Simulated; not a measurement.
The system is armchair SiC nanoribbon (N = 7, H edges).

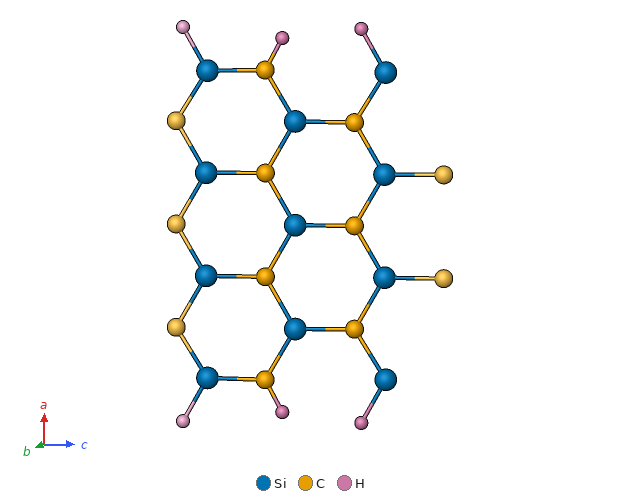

The structure (silicon blue, carbon orange, hydrogen pink). Some periodic images of atoms are drawn too.

The cell holds 18 atoms: 7 Si, 7 C and 4 H. Its edges and angles: a = 18.761 Å, b = 7.000 Å, c = 5.389 Å, α = 90.0°, β = 90.0°, γ = 90.0°. Vacuum lies along a and b. The structure's axis is c.

```xyz
18
Lattice="18.7610 0.0000 0.0000 0.0000 7.0000 0.0000 0.0000 0.0000 5.3888" Properties=species:S:1:pos:R:3
Si    4.7906    3.5000    0.0408
Si    7.8400    3.5000    0.0021
Si   10.9210    3.5000    0.0021
Si   13.9704    3.5000    0.0408
C     4.7541    3.5000    1.7849
C     7.8308    3.5000    1.7934
C    10.9302    3.5000    1.7934
C    14.0069    3.5000    1.7849
H     3.7933    3.5000    2.3007
H    14.9677    3.5000    2.3007
Si    6.2792    3.5000    2.6934
Si    9.3805    3.5000    2.6929
Si   12.4818    3.5000    2.6934
C     6.2949    3.5000    4.4862
C     9.3805    3.5000    4.4844
C    12.4661    3.5000    4.4862
H     3.4935    3.5000    4.6893
H    15.2675    3.5000    4.6893
```

Level of theory: DFT PBE, plane waves, PAW; bands of a perfect wire. Settings: cutoff 420 eV, 1×1×15 k-mesh, Fermi-Dirac occupations, smearing width 0.05 eV, PAW set soft 2.

Q: Give the electronic bands at this level of theory.

The 60 valence electrons fill 30 bands exactly, which allows a gap. The path shows a direct gap of 2.36 eV (valence top at Γ, conduction bottom at Γ).

Electronic bands along the path, in eV, zero at the Fermi level:

```csv
point,band 27,band 28,band 29,band 30,band 31,band 32,band 33,band 34
Γ,-2.02,-1.74,-1.31,-1.17,1.19,1.26,1.39,1.76
Z,-3.06,-2.45,-2.23,-1.82,1.32,1.84,2.26,2.78
```

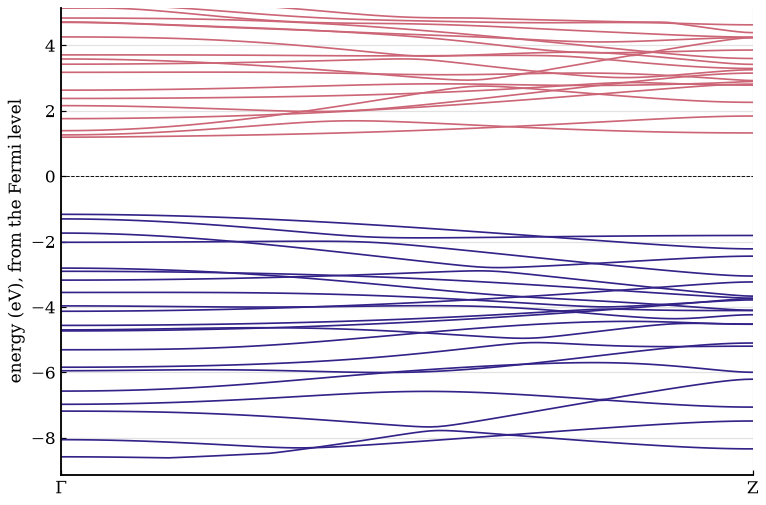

Electronic bands along the path; lines of filled and empty bands in two colours.

Run time: 68 s on 4 threads of Arm Neoverse V1, shared host (SCF, bands and DOS, PBE, Si7H4C7, 18 atoms, k-mesh 1×1×15, cutoff 420 eV).

[Logs are printed without paths, hosts, clocks, repeated set-up lines and the standing remarks that a program may print on its own settings, such as how far it seeks lower states.]

[Hosts, paths, dates, database ids (printed as entryN), source tags and the programs' standing remarks are cut or masked in the printed files.]
